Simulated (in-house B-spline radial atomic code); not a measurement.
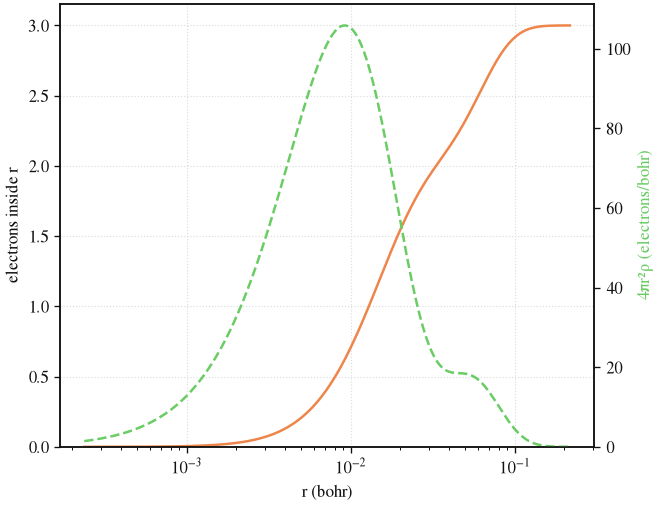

Po⁸¹⁺ (Z = 84, 3 electrons) in the configuration [He] 2s1. All numbers are computed, not measured: Dirac-Coulomb PBE, spherical fractional occupations, Fermi nucleus, basis-set limit (an in-house B-spline radial code).

The plot shows the number of electrons inside radius r (solid) and the radial density 4πr²ρ (dashed).

Read the plot.

The count levels off at 3 electrons. Half of them lie within 0.0193 bohr, 90 % within 0.0735 bohr and 99 % within 0.119 bohr. The radial density has a single maximum, so no shell boundary shows.

Time and hardware: the run behind this took 0.15 s of wall time on one thread (processor not recorded).
